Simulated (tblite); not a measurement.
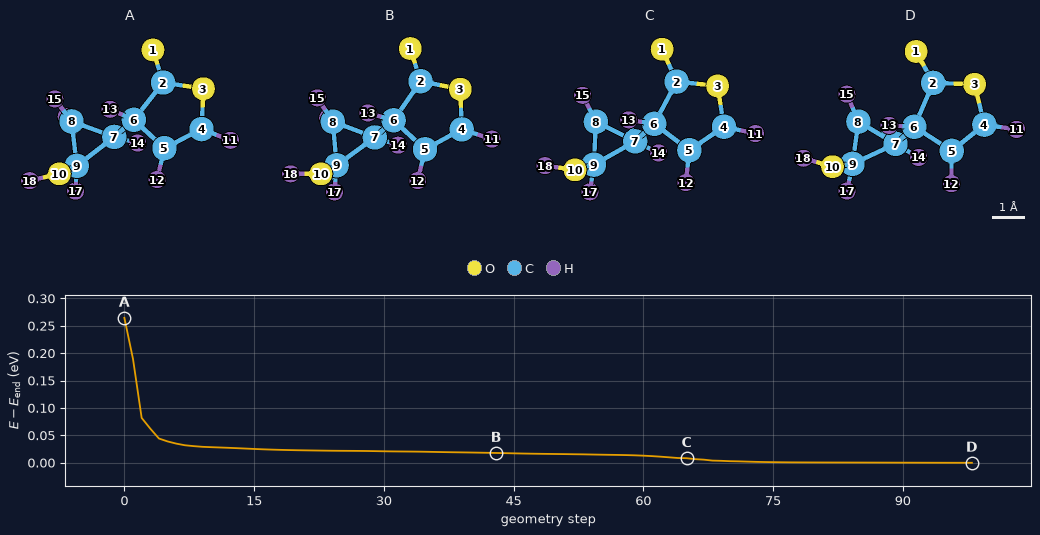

Frames of a relaxation of C$_{7}$H$_{8}$O$_{3}$, marked on the history of the run. Style: ball-and-stick. Shown at a tilt.

The calculation used GFN2-xTB geometry optimisation, gas phase in tblite. 

### What happens along the run?

An H atom moves most after the best rigid fit: 0.74 Å. By element the largest moves are H 0.74 Å, O 0.65 Å, C 0.36 Å. Among the contacts that change: C–O 1.432 → 1.391 Å, C–O 1.389 → 1.358 Å, C–O 1.226 → 1.195 Å, C–C 1.501 → 1.518 Å. Bond angles that change, for instance: C–O–C 102.8° → 108.7°, C–C–H 112.5° → 107.7°, C–C–O 115.5° → 119.9°. Among other motions, torsion angles change about C–C by about 30°. After 98 geometry steps the energy has fallen by 0.265 eV. From step 0 to 43: an H atom moves most (0.22 Å), energy −0.247 eV. From step 43 to 65: an H atom moves most (0.33 Å), energy −0.010 eV. From step 65 to 98: an H atom moves most (0.24 Å), energy −0.008 eV.

```json
{"step": "0", "E − E(0), eV": "0.0000"}
{"step": "1", "E − E(0), eV": "-0.0752"}
{"step": "2", "E − E(0), eV": "-0.1827"}
{"step": "3", "E − E(0), eV": "-0.2023"}
{"step": "4", "E − E(0), eV": "-0.2204"}
{"step": "5", "E − E(0), eV": "-0.2257"}
{"step": "6", "E − E(0), eV": "-0.2296"}
{"step": "7", "E − E(0), eV": "-0.2326"}
{"step": "8", "E − E(0), eV": "-0.2342"}
{"step": "9", "E − E(0), eV": "-0.2355"}
{"step": "10", "E − E(0), eV": "-0.2361"}
{"step": "15", "E − E(0), eV": "-0.2394"}
{"step": "19", "E − E(0), eV": "-0.2414"}
{"step": "24", "E − E(0), eV": "-0.2426"}
{"step": "29", "E − E(0), eV": "-0.2434"}
{"step": "33", "E − E(0), eV": "-0.2441"}
{"step": "38", "E − E(0), eV": "-0.2454"}
{"step": "42", "E − E(0), eV": "-0.2464"}
{"step": "47", "E − E(0), eV": "-0.2480"}
{"step": "52", "E − E(0), eV": "-0.2491"}
{"step": "56", "E − E(0), eV": "-0.2501"}
{"step": "61", "E − E(0), eV": "-0.2525"}
{"step": "66", "E − E(0), eV": "-0.2580"}
{"step": "70", "E − E(0), eV": "-0.2617"}
{"step": "75", "E − E(0), eV": "-0.2635"}
{"step": "79", "E − E(0), eV": "-0.2640"}
{"step": "84", "E − E(0), eV": "-0.2642"}
{"step": "89", "E − E(0), eV": "-0.2644"}
{"step": "93", "E − E(0), eV": "-0.2645"}
{"step": "98", "E − E(0), eV": "-0.2646"}
```

Cost: the GFN2-xTB geometry optimisation behind this (18 atoms in its input) took 0.69 s (wall time) on one thread of Arm Neoverse V1, with a peak memory of 0.18 GiB. The host was shared with other jobs, which can slow a run.
